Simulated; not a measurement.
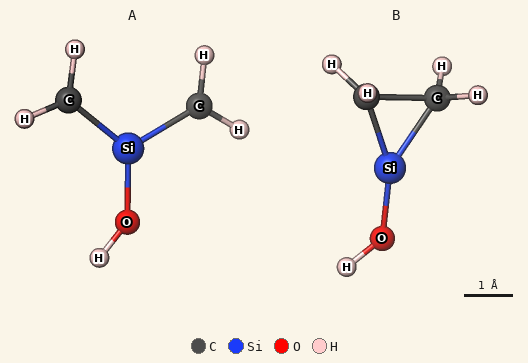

Two geometries of C2H5OSi (charge +1), drawn at one scale. One is the start of a relaxation, the other its converged end. A ball-and-stick model, seen at a tilt.

Theory: RKS PBE0-D4/def2-TZVP. (force threshold 0.005 eV/Å; at most 200 steps)

Which of the two is the end point?

Structure B is the relaxed one. The largest moves after the best rigid fit, 1.81 Å, are those of H atoms. By element the largest moves are H 1.81 Å, C 0.74 Å, O 0.55 Å, Si 0.45 Å. Among the contacts that change: C–C 3.057 → 1.654 Å, C–Si 1.811 → 1.766 Å, C–H 1.080 → 1.088 Å, H–O 0.958 → 0.966 Å. Bond angles that change, for instance: C–Si–C 115.2° → 55.7°, C–Si–O 115.5° → 148.4°, C–Si–O 129.2° → 155.9°. Groups turn about C–Si by about 90°. The energy falls by 29.6 kcal/mol in 27 accepted moves (29 points after the start). Largest force component: 1.3 eV/Å at the start, 0.0044 eV/Å at the end. The line search rejected the trial steps at points 3, 22 of the run.

Time and hardware: the PBE0-D4/def2-TZVP relaxation behind this (9 atoms in its input) took 94 s of wall time on 2 threads of Arm Neoverse V1. Command: `dft run in.yaml --threads 2 --pin off --events-out ev --progress --plain --max-ram 4352MiB`. The host was shared with other jobs. The program was a development build.
